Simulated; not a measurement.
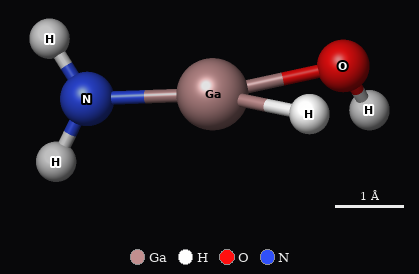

The structure as given in the input (ball-and-stick view, seen at a tilt). Sticks mark near contacts. Bond lengths as drawn: Ga–H 1.77 Å, Ga–N 1.93 Å, Ga–O 1.99 Å, H–N 1.06 Å and H–O 1.01 Å.

# Run report: GaNH$_{4}$O, geometry relaxation

- system: GaNH$_{4}$O
- method: RKS B3LYP/def2-SVP

The input holds or restrains some coordinates. It belongs to a series of runs on one base structure; here: pulled along the bonds that form and break, towards end B.

## Output
```
The last accepted step is kept in [file] (removed where the run ends without a failure and the disk answers)
Engine: dft, aarch64-unknown-linux-gnu
Functional definition: B3LYP
  parameter a0 = 0.2
  parameter ax = 0.72
  parameter ac = 0.81
  exchange = (1 - a0 - ax)*slater_x + ax*b88_x + a0*exact_x
  correlation = (1 - ac)*vwn_rpa_c + ac*lyp_c
858 factors; integrals over basis functions are off by at most 2.5e-4 eV
mean field evaluation 1: about -55957.4001 eV, gradient 7.9e1 eV
mean field evaluation 2: about -55888.8293 eV, gradient 1.7e2 eV
mean field evaluation 4: about -55969.2789 eV, gradient 1.2e1 eV
mean field evaluation 8: about -55969.6032 eV, gradient 2.6e-1 eV
mean field evaluation 16: about -55969.6033 eV, gradient 2.6e-5 eV
mean field -55969.60326438 eV, -2056.8449824063 hartree, gradient 2.6e-5 eV, S^2 0.000000; 0 other end points of the search recorded, 0 dependent functions left out
the calculation of the forces begins
reference -55969.60349465 eV, -2056.8449908684 hartree; 25, 25 occupied and 55, 55 virtual orbitals, 858 factors
relax step   1: F+E_penalty+E_count = -55969.60326438 eV  Δ(F+E_penalty+E_count) = +0.000e0 eV  max|allowed force component| = 2.456e0 eV/Å  E_restraint = 32.05896383 eV  max|allowed force component, restraints' pulls added| = 5.022e1 eV/Å  Δτ_max = 0.0000 Å  (27 SCF iters, accepted)
  distance H 1 - O 2 = 1.3803 Å
  distance Ga 0 - H 1 = 1.7700 Å
  distance Ga 0 - O 2 = 1.9899 Å
these checks for a lower state are left out or cut short: starts, cluster_reference, orbital_swaps, neighbouring_geometries, increment
858 factors; integrals over basis functions are off by at most 4.1e-4 eV
mean field -55969.70076803 eV, -2056.8485655994 hartree, gradient 1.0e-5 eV, S^2 0.000000; 0 other end points of the search recorded, 0 dependent functions left out
[... from here on the field's lines of each further geometry are left out, up to the last ...]
relax step   2: F+E_penalty+E_count = -55969.70076803 eV  Δ(F+E_penalty+E_count) = -9.750e-2 eV  max|allowed force component| = 3.215e0 eV/Å  E_restraint = 17.48943934 eV  max|allowed force component, restraints' pulls added| = 3.444e1 eV/Å  Δτ_max = 0.1911 Å  (37 SCF iters, accepted)
relax step   3: F+E_penalty+E_count = -55969.63674279 eV  Δ(F+E_penalty+E_count) = +6.403e-2 eV  max|allowed force component| = 7.018e0 eV/Å  E_restraint = 6.42415663 eV  max|allowed force component, restraints' pulls added| = 1.627e1 eV/Å  Δτ_max = 0.1912 Å  (35 SCF iters, accepted)
relax step   4: F+E_penalty+E_count = -55970.45988495 eV  Δ(F+E_penalty+E_count) = -8.231e-1 eV  max|allowed force component| = 7.923e0 eV/Å  E_restraint = 1.12454376 eV  max|allowed force component, restraints' pulls added| = 6.292e0 eV/Å  Δτ_max = 0.2000 Å  (30 SCF iters, accepted)
relax step   5: F+E_penalty+E_count = -55971.70877417 eV  Δ(F+E_penalty+E_count) = -1.249e0 eV  max|allowed force component| = 2.653e0 eV/Å  E_restraint = 0.03575409 eV  max|allowed force component, restraints' pulls added| = 1.692e0 eV/Å  Δτ_max = 0.1948 Å  (30 SCF iters, accepted)
relax step   6: F+E_penalty+E_count = -55972.14877113 eV  Δ(F+E_penalty+E_count) = -4.400e-1 eV  max|allowed force component| = 9.996e-1 eV/Å  E_restraint = 0.02553335 eV  max|allowed force component, restraints' pulls added| = 1.456e0 eV/Å  Δτ_max = 0.1942 Å  (31 SCF iters, accepted)
relax step   7: F+E_penalty+E_count = -55972.27339564 eV  Δ(F+E_penalty+E_count) = -1.246e-1 eV  max|allowed force component| = 1.034e0 eV/Å  E_restraint = 0.03144983 eV  max|allowed force component, restraints' pulls added| = 1.281e0 eV/Å  Δτ_max = 0.1932 Å  (30 SCF iters, accepted)
relax step   8: F+E_penalty+E_count = -55972.37286887 eV  Δ(F+E_penalty+E_count) = -9.947e-2 eV  max|allowed force component| = 6.940e-1 eV/Å  E_restraint = 0.01405327 eV  max|allowed force component, restraints' pulls added| = 5.023e-1 eV/Å  Δτ_max = 0.2000 Å  (30 SCF iters, accepted)
relax step   9: F+E_penalty+E_count = -55972.42427749 eV  Δ(F+E_penalty+E_count) = -5.141e-2 eV  max|allowed force component| = 6.781e-1 eV/Å  E_restraint = 0.01242646 eV  max|allowed force component, restraints' pulls added| = 4.446e-1 eV/Å  Δτ_max = 0.2000 Å  (30 SCF iters, accepted)
relax step  10: F+E_penalty+E_count = -55972.45134992 eV  Δ(F+E_penalty+E_count) = -2.707e-2 eV  max|allowed force component| = 7.151e-1 eV/Å  E_restraint = 0.01040152 eV  max|allowed force component, restraints' pulls added| = 3.266e-1 eV/Å  Δτ_max = 0.1485 Å  (28 SCF iters, accepted)
relax step  11: F+E_penalty+E_count = -55972.47028128 eV  Δ(F+E_penalty+E_count) = -1.893e-2 eV  max|allowed force component| = 6.806e-1 eV/Å  E_restraint = 0.01012151 eV  max|allowed force component, restraints' pulls added| = 2.539e-1 eV/Å  Δτ_max = 0.1116 Å  (30 SCF iters, accepted)
relax step  12: F+E_penalty+E_count = -55972.47472382 eV  Δ(F+E_penalty+E_count) = -4.443e-3 eV  max|allowed force component| = 6.810e-1 eV/Å  E_restraint = 0.01000186 eV  max|allowed force component, restraints' pulls added| = 2.259e-1 eV/Å  Δτ_max = 0.0245 Å  (27 SCF iters, accepted)
relax step  13: F+E_penalty+E_count = -55972.48939565 eV  Δ(F+E_penalty+E_count) = -1.467e-2 eV  max|allowed force component| = 8.157e-1 eV/Å  E_restraint = 0.00849167 eV  max|allowed force component, restraints' pulls added| = 7.359e-1 eV/Å  Δτ_max = 0.1927 Å  (30 SCF iters, accepted)
relax step  14: F+E_penalty+E_count = -55972.51088353 eV  Δ(F+E_penalty+E_count) = -2.149e-2 eV  max|allowed force component| = 6.941e-1 eV/Å  E_restraint = 0.00984491 eV  max|allowed force component, restraints' pulls added| = 1.607e-1 eV/Å  Δτ_max = 0.1195 Å  (28 SCF iters, accepted)
relax step  15: F+E_penalty+E_count = -55972.51008531 eV  Δ(F+E_penalty+E_count) = +7.982e-4 eV  max|allowed force component| = 8.544e-1 eV/Å  E_restraint = 0.01005067 eV  max|allowed force component, restraints' pulls added| = 4.994e-1 eV/Å  Δτ_max = 0.1789 Å  (29 SCF iters, rejected (line search))
relax step  16: F+E_penalty+E_count = -55972.51842500 eV  Δ(F+E_penalty+E_count) = -7.541e-3 eV  max|allowed force component| = 7.049e-1 eV/Å  E_restraint = 0.00996831 eV  max|allowed force component, restraints' pulls added| = 6.940e-2 eV/Å  Δτ_max = 0.0895 Å  (27 SCF iters, accepted)
relax step  17: F+E_penalty+E_count = -55972.52118362 eV  Δ(F+E_penalty+E_count) = -2.759e-3 eV  max|allowed force component| = 7.769e-1 eV/Å  E_restraint = 0.00973253 eV  max|allowed force component, restraints' pulls added| = 1.574e-1 eV/Å  Δτ_max = 0.0975 Å  (26 SCF iters, accepted)
relax step  18: F+E_penalty+E_count = -55972.51553705 eV  Δ(F+E_penalty+E_count) = +5.647e-3 eV  max|allowed force component| = 8.097e-1 eV/Å  E_restraint = 0.00968945 eV  max|allowed force component, restraints' pulls added| = 3.075e-1 eV/Å  Δτ_max = 0.0856 Å  (27 SCF iters, rejected (line search))
the calculation of the forces begins
reference -55972.52326880 eV, -2056.9522905894 hartree; 25, 25 occupied and 55, 55 virtual orbitals, 858 factors
relax step  19: F+E_penalty+E_count = -55972.52304437 eV  Δ(F+E_penalty+E_count) = -1.861e-3 eV  max|allowed force component| = 7.481e-1 eV/Å  E_restraint = 0.01027472 eV  max|allowed force component, restraints' pulls added| = 1.076e-2 eV/Å  Δτ_max = 0.0427 Å  (27 SCF iters, accepted)
  distance H 1 - O 2 = 0.9852 Å
  distance Ga 0 - H 1 = 2.7738 Å
  distance Ga 0 - O 2 = 2.9825 Å
```

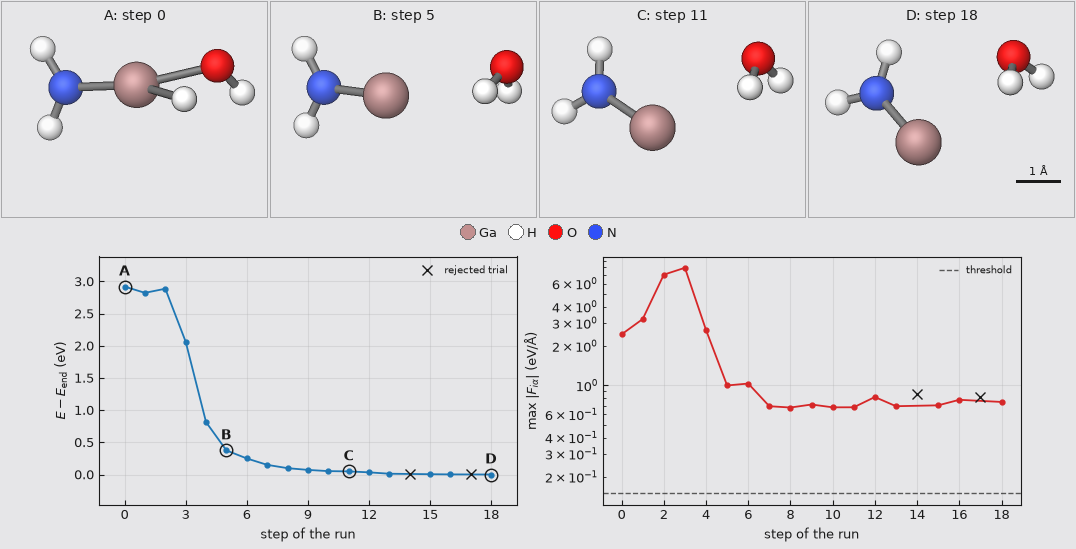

Frames of the restrained relaxation (ball-and-stick view, seen at a tilt) above the curves, on which the letters mark them (the first geometry is step 0 here and step 1 in the log).

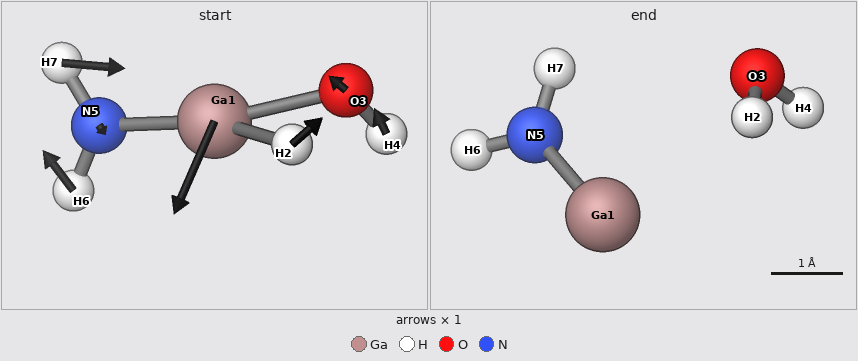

Before (left) and after (right) the restrained relaxation, at one scale (ball-and-stick view, seen at a tilt). The black arrows give the displacements, at true length. After 18 geometry steps the energy has fallen by 2.920 eV. The largest force component goes from 2.5 to 0.75 eV/Å. The line search rejected the trial steps at points 14, 17 (counted from 0) and went back. The atom that moves furthest after the best rigid fit is Ga1 (1.46 Å). By element the largest moves are Ga 1.46 Å, H 0.91 Å, O 0.33 Å, N 0.17 Å. Among the contacts that change: Ga1–H2 1.770 → 2.774 Å, Ga1–O3 1.990 → 2.983 Å, H2–O3 1.380 → 0.985 Å, Ga1–N5 1.930 → 1.873 Å. New bonds form: H2–O3 (1.38 → 0.99 Å). Bonds break: Ga1–H2 (1.77 → 2.77 Å), Ga1–O3 (1.99 → 2.98 Å). Among the angles that change: H6–N5–H7 120.0° → 109.7°, Ga1–N5–H6 120.0° → 125.8°, Ga1–N5–H7 120.0° → 124.4°. (Atoms are counted from 1 in the order of the input.)

```
858 factors; integrals over basis functions are off by at most 1.0e-3 eV
mean field -55972.52304437 eV, -2056.9522823418 hartree, gradient 4.0e-5 eV, S^2 0.000000; 1 other end points of the search recorded, 0 dependent functions left out
the calculation of the forces begins
reference -55972.52326880 eV, -2056.9522905894 hartree; 25, 25 occupied and 55, 55 virtual orbitals, 858 factors
Total energy: -55972.52326880 eV, -2056.9522905894 hartree
Atom 0 at    -0.969627    -0.880848     0.671871 Å, force     0.099623     0.041848    -0.052190 eV/Å
Atom 1 at     1.579747     0.063273     1.222482 Å, force     0.254470     0.146495    -0.697020 eV/Å
Atom 2 at     1.778402     0.205835     0.268109 Å, force    -0.357807    -0.182938     0.748122 eV/Å
Atom 3 at     2.197142    -0.629395     0.011682 Å, force    -0.001195    -0.003625    -0.002215 eV/Å
Atom 4 at    -1.608398    -0.082941    -0.897173 Å, force     0.005414     0.002486    -0.003002 eV/Å
Atom 5 at    -2.561624    -0.147053    -1.253199 Å, force     0.008011     0.005725    -0.004454 eV/Å
Atom 6 at    -1.053442     0.519230    -1.505272 Å, force    -0.008516    -0.009990     0.010759 eV/Å
Dipole moment:     0.136141    -0.115374    -0.059122 e Å
```

## Trajectory as extended XYZ (Å, eV, eV/Å), 15 of the 19 frames kept, from step=1 to step=19
```
7
Properties=species:S:1:pos:R:3:forces:R:3 step=1 energy=-55969.60326
Ga    0.0000    0.0000    0.0000   -2.4556  -0.0603   0.8640
H     1.0752    0.0000    1.4060    0.3058  -0.2137  -0.8139
O     1.9596    0.0000    0.3462    1.1404  -1.0211  -0.2712
H     2.2595   -0.9519    0.1913   -0.1186   1.1083   0.3771
N    -1.6714    0.0000   -0.9650    0.4176   0.3470  -0.3513
H    -2.3403   -0.8164   -0.8664    0.8112   1.5075  -0.4742
H    -1.9204    0.8164   -1.5936   -0.1008  -1.6677   0.6695
7
Properties=species:S:1:pos:R:3:forces:R:3 step=2 energy=-55969.70077
Ga   -0.1662    0.0003   -0.0943    1.2513  -0.1622   2.5859
H     1.1874   -0.0014    1.4535    2.0321  -0.4511  -3.2151
O     2.0291   -0.0021    0.4064   -0.7142  -0.3244   1.9929
H     2.2616   -0.9498    0.1932   -0.2371   0.7158   0.6865
N    -1.6877    0.0013   -0.9777   -2.1133   0.2400  -1.7435
H    -2.3388   -0.8101   -0.8696    0.2755   1.1636  -0.5579
H    -1.9231    0.8098   -1.5929   -0.4942  -1.1817   0.2511
7
Properties=species:S:1:pos:R:3:forces:R:3 step=4 energy=-55970.45988
Ga   -0.4471   -0.0068   -0.2173    7.9228  -0.3344   5.5471
H     1.5370   -0.0235    1.4396    1.6020  -0.5771  -2.3105
O     2.2035   -0.0087    0.6514   -0.2009  -0.7715   1.2235
H     2.2406   -0.9201    0.2280   -0.5235   1.4262   1.2153
N    -1.8123    0.0026   -1.0600   -5.8931   0.1015  -3.8658
H    -2.3845   -0.8026   -0.9008   -1.4250  -0.1392  -0.7375
H    -1.9750    0.8072   -1.6225   -1.4823   0.2945  -1.0721
7
Properties=species:S:1:pos:R:3:forces:R:3 step=5 energy=-55971.70877
Ga   -0.4764   -0.0227   -0.1555    2.6529  -0.2433   2.2084
H     1.7285   -0.0417    1.4705    0.1697  -0.2139  -0.4939
O     2.3636   -0.0332    0.7310    0.5776   0.4459   0.4398
H     2.2280   -0.8696    0.2736   -0.2307  -0.1667   0.1209
N    -1.9089   -0.0037   -1.1387   -0.7175   0.1165  -0.7996
H    -2.5006   -0.7990   -0.9723   -1.1920   0.0941  -0.7346
H    -2.0720    0.8178   -1.6901   -1.2600  -0.0326  -0.7410
7
Properties=species:S:1:pos:R:3:forces:R:3 step=6 energy=-55972.14877
Ga   -0.5150   -0.0965    0.0199    0.1526  -0.1934   0.4959
H     1.8361   -0.0242    1.5031    0.6264  -0.1034  -0.9996
O     2.4297   -0.0140    0.7088   -0.2011   0.1865   0.8775
H     2.2302   -0.8558    0.2767   -0.0745  -0.0275   0.1273
N    -1.9221   -0.0148   -1.1768    0.6363  -0.2007   0.4927
H    -2.6143   -0.7601   -1.0761   -0.3656   0.5768  -0.6072
H    -2.0824    0.8135   -1.7372   -0.7739  -0.2382  -0.3866
7
Properties=species:S:1:pos:R:3:forces:R:3 step=7 energy=-55972.27340
Ga   -0.5760   -0.1219    0.2014   -0.3699  -0.1072   0.0974
H     1.8923   -0.0469    1.4988    0.6031   0.0935  -1.0340
O     2.4142    0.0236    0.6560   -0.4048  -0.2378   0.8792
H     2.2817   -0.8599    0.2713    0.0504   0.1968   0.1150
N    -1.9697    0.0491   -1.0554   -0.5578  -0.1834  -0.9183
H    -2.6462   -0.7413   -1.2184    0.7283   1.0299   0.0991
H    -2.0340    0.7454   -1.8352   -0.0493  -0.7918   0.7617
7
Properties=species:S:1:pos:R:3:forces:R:3 step=9 energy=-55972.42428
Ga   -0.7307   -0.4072    0.4279   -0.1386  -0.0453   0.0537
H     1.8351   -0.0269    1.4224    0.3201   0.1602  -0.6781
O     2.2225    0.1241    0.5292   -0.3237  -0.1622   0.6237
H     2.2633   -0.7802    0.1819    0.0530   0.0407  -0.0034
N    -1.8304    0.0122   -1.0372   -0.0906  -0.1034  -0.0976
H    -2.6931   -0.5241   -1.1812    0.1333   0.1364   0.0144
H    -1.7046    0.6503   -1.8244    0.0465  -0.0264   0.0872
7
Properties=species:S:1:pos:R:3:forces:R:3 step=10 energy=-55972.45135
Ga   -0.7988   -0.4567    0.4926   -0.1474  -0.1060   0.0821
H     1.7913   -0.0129    1.3719    0.2568   0.1345  -0.6545
O     2.1368    0.1296    0.4617   -0.3430   0.2358   0.7151
H     2.3969   -0.7590    0.2007    0.0880  -0.3235  -0.1227
N    -1.8367   -0.0404   -1.0184    0.3166   0.1703  -0.0240
H    -2.7495   -0.4282   -1.2348   -0.2028  -0.1107   0.0191
H    -1.5779    0.6157   -1.7552    0.0318  -0.0004  -0.0151
7
Properties=species:S:1:pos:R:3:forces:R:3 step=11 energy=-55972.47028
Ga   -0.7976   -0.5682    0.4952   -0.1296  -0.0493   0.0050
H     1.7650    0.0217    1.3573    0.2812   0.1148  -0.6541
O     2.1050    0.1521    0.4430   -0.3720   0.1409   0.6806
H     2.3399   -0.7460    0.1826    0.0684  -0.2256  -0.0735
N    -1.8015   -0.0380   -1.0054    0.2539   0.0286   0.0814
H    -2.7464   -0.3583   -1.2009   -0.1485  -0.0561   0.0063
H    -1.5022    0.5848   -1.7533    0.0466   0.0467  -0.0457
7
Properties=species:S:1:pos:R:3:forces:R:3 step=13 energy=-55972.48940
Ga   -0.8839   -0.7537    0.5668   -0.1240   0.1301  -0.2942
H     1.6815    0.0117    1.3082    0.2783   0.2111  -0.7706
O     1.9553    0.1736    0.3730   -0.0694  -0.8157   0.6704
H     2.3767   -0.6841    0.1404   -0.3049   0.6061   0.0997
N    -1.7367   -0.0367   -0.9677    0.0742  -0.0042  -0.0133
H    -2.7036   -0.2564   -1.2342    0.2635   0.0789   0.0741
H    -1.3272    0.5937   -1.6679   -0.1176  -0.2062   0.2340
7
Properties=species:S:1:pos:R:3:forces:R:3 step=14 energy=-55972.51088
Ga   -0.8995   -0.7962    0.5733    0.1096  -0.0580   0.1298
H     1.6490    0.0257    1.2938    0.2907   0.0974  -0.6941
O     1.9109    0.1914    0.3591   -0.3769  -0.0826   0.6451
H     2.3023   -0.6508    0.0851   -0.0092  -0.0314   0.0500
N    -1.6938   -0.0596   -0.9463   -0.0285   0.0730  -0.1594
H    -2.6738   -0.1866   -1.2018    0.0348   0.0128  -0.0002
H    -1.2328    0.5243   -1.6447   -0.0205  -0.0112   0.0288
7
Properties=species:S:1:pos:R:3:forces:R:3 step=15 energy=-55972.51009 accepted=F
Ga   -0.9606   -0.8950    0.6533    0.0927   0.0888  -0.1677
H     1.5820    0.0770    1.2283    0.2867   0.1489  -0.7870
O     1.7984    0.1999    0.2729   -0.3984  -0.1737   0.8544
H     2.2292   -0.6375    0.0461    0.0040  -0.0165  -0.0168
N    -1.6004   -0.1216   -0.9363   -0.2448   0.2994  -0.2419
H    -2.5935   -0.1198   -1.2108    0.4033  -0.0393   0.0963
H    -1.0929    0.5451   -1.5350   -0.1435  -0.3076   0.2628
7
Properties=species:S:1:pos:R:3:forces:R:3 step=16 energy=-55972.51843
Ga   -0.9300   -0.8330    0.6173    0.0932   0.0059   0.0072
H     1.6210    0.0424    1.2628    0.2702   0.1314  -0.6893
O     1.8563    0.1942    0.3184   -0.3706  -0.1413   0.7049
H     2.2657   -0.6453    0.0620   -0.0040  -0.0166   0.0085
N    -1.6575   -0.0696   -0.9286   -0.0129   0.0364  -0.0694
H    -2.6276   -0.1761   -1.2268    0.0253   0.0040   0.0072
H    -1.1657    0.5355   -1.5866   -0.0013  -0.0199   0.0310
7
Properties=species:S:1:pos:R:3:forces:R:3 step=18 energy=-55972.51554 accepted=F
Ga   -0.9791   -0.9099    0.6841    0.1149   0.0511  -0.1034
H     1.5568    0.0961    1.2025    0.2751   0.1250  -0.7495
O     1.7533    0.2055    0.2422   -0.3730  -0.1745   0.8097
H     2.1746   -0.6369    0.0142   -0.0037   0.0049   0.0013
N    -1.5703   -0.1342   -0.9171   -0.2426   0.2612  -0.2026
H    -2.5476   -0.1065   -1.2340    0.3075  -0.0603   0.0965
H    -1.0255    0.5341   -1.4734   -0.0782  -0.2075   0.1481
7
Properties=species:S:1:pos:R:3:forces:R:3 step=19 energy=-55972.52304
Ga   -0.9696   -0.8808    0.6719    0.0996   0.0418  -0.0522
H     1.5797    0.0633    1.2225    0.2545   0.1465  -0.6970
O     1.7784    0.2058    0.2681   -0.3578  -0.1829   0.7481
H     2.1971   -0.6294    0.0117   -0.0012  -0.0036  -0.0022
N    -1.6084   -0.0829   -0.8972    0.0054   0.0025  -0.0030
H    -2.5616   -0.1471   -1.2532    0.0080   0.0057  -0.0045
H    -1.0534    0.5192   -1.5053   -0.0085  -0.0100   0.0108
```

The run was set up as follows.

## Input file
```yaml
crystal:
  periodic: [false, false, false]
  atoms:
    - { symbol: Ga, position_ang: [0.0, 0.0, 0.0] }
    - { symbol: H, position_ang: [1.0752, 0.0, 1.406] }
    - { symbol: O, position_ang: [1.9596, 0.0, 0.3462] }
    - { symbol: H, position_ang: [2.2595, -0.9519, 0.1913] }
    - { symbol: "N", position_ang: [-1.6714, 0.0, -0.965] }
    - { symbol: H, position_ang: [-2.3403, -0.8164, -0.8664] }
    - { symbol: H, position_ang: [-1.9204, 0.8164, -1.5936] }
basis:
  gaussian: { orbitals: def2-SVP }
hamiltonian:
  xc: b3lyp
relax:
  f_tol: 0.15
  max_steps: 25
  restrain:
    - { distance: [1, 2], at: 1.01, k: 30.0 }
    - { distance: [0, 1], at: 2.77, k: 30.0 }
    - { distance: [0, 2], at: 2.99, k: 30.0 }
```

Command:
```bash
dft run input.yaml --threads 2 --pin off --max-ram 3072MiB --backend cpu --events-out ev --progress --plain --runs-dir out
```

## Results in brief

```tsv
quantity	value
outcome	converged under the restraints of the input
total energy	−55972.5233 eV
mean-field energy	−55972.5233 eV
largest force (length of the vector) at the end, held atoms and coordinates included	0.849 eV/Å
hardware	2 threads of Arm Neoverse V2, 24 GiB of memory available, shared host
wall time	26 s (CPU time 49 s)
peak memory	0.15 GiB
```
